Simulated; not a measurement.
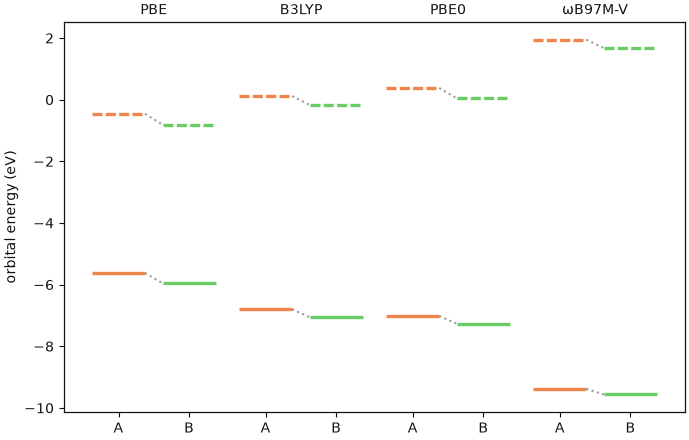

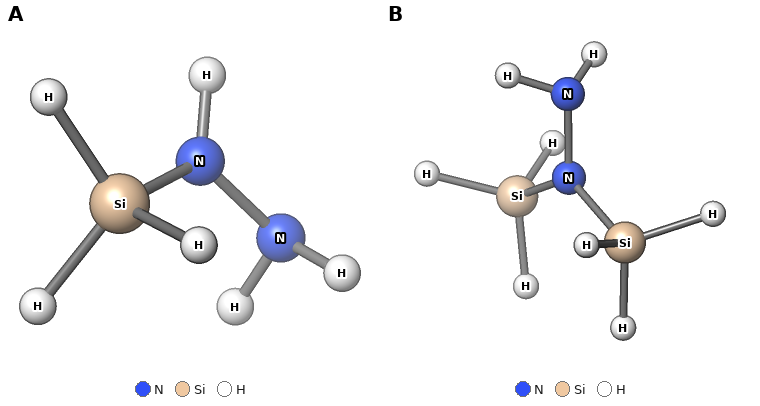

One change: A, SiN₂H₆ (SMILES NN[SiH3]), becomes B, Si₂N₂H₈ (SMILES NN([SiH3])[SiH3]). H on N is replaced by SiH₃. HOMO (solid) and LUMO (dashed) computed in def2-TZVPP at PBE0-D4/def2-TZVP geometries, both minima by their frequencies, gas phase. Empty levels above zero depend strongly on the basis.

**What does the change do to HOMO and LUMO?**

PBE: the HOMO falls by 0.33 eV, the LUMO falls by 0.35 eV, and the separation goes from 5.16 to 5.14 eV. B3LYP: the HOMO falls by 0.26 eV, the LUMO falls by 0.29 eV, and the separation goes from 6.92 to 6.88 eV. PBE0: the HOMO falls by 0.25 eV, the LUMO falls by 0.34 eV, and the separation goes from 7.40 to 7.31 eV. ωB97M-V: the HOMO falls by 0.18 eV, the LUMO falls by 0.28 eV, and the separation goes from 11.33 to 11.24 eV.

**Do the functionals agree on the effect?**

They agree on the direction for both levels; the HOMO shift lies between −0.33 and −0.18 eV and the LUMO shift between −0.35 and −0.28 eV, while the separations themselves differ by up to 6.2 eV between functionals.
